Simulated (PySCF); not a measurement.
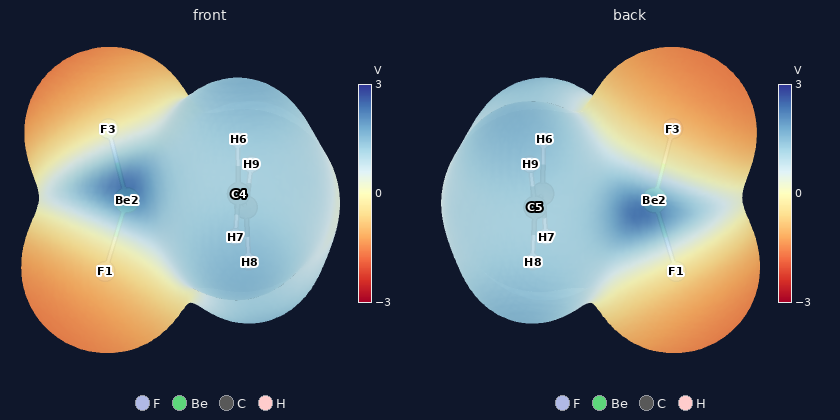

Figure. BeF$_{2}$···C$_{2}$H$_{4}$. The molecular electrostatic potential painted on the density surface at 0.002 e/bohr³, seen from the front and from behind; red is negative and blue positive.

Geometry: PBE0-D3(BJ)/def2-SVPD.

Method: PySCF, wB97M-D3(BJ)/def2-TZVPD, SCF density, gas phase.

The calculation's input:

```
{"job": {"kind": "inter", "xc": "wB97M-D3(BJ)", "basis": "def2-TZVPD", "pairs": false}, "charge": 0, "multiplicity": 1, "parts": [{"atoms": "0-2", "charge": 0, "multiplicity": 1}, {"atoms": "3-8", "charge": 0, "multiplicity": 1}]}
F     -1.521827    -0.406793     0.208027
Be    -0.221341    -0.941620     0.010226
F      1.076443    -0.810553    -0.550124
C      0.008562    -2.564239     1.614676
C     -0.432725    -3.172632     0.503128
H      1.077853    -2.466715     1.817506
H     -0.690926    -2.178053     2.359991
H     -1.502224    -3.296497     0.316262
H      0.266526    -3.587305    -0.227205
```

Run with:

```sh
OMP_NUM_THREADS=1 python cluster_run.py task.json out
```

Which sites attract a positive test charge, and which a negative one?

A positive charge is drawn to the negative regions and a negative charge to the positive ones. The most negative region (about −1.5 V) lies over F1 and F3, the most positive (about +2.3 V) over Be2.

How polar is the complex by this calculation?

Its dipole moment is 3.81 D.

Time and hardware: the PySCF run behind this (9 atoms in its input) took 44 s of wall time on one thread of Arm Neoverse V2, with a peak memory of 0.65 GiB. The host was shared with other jobs, which can slow a run.
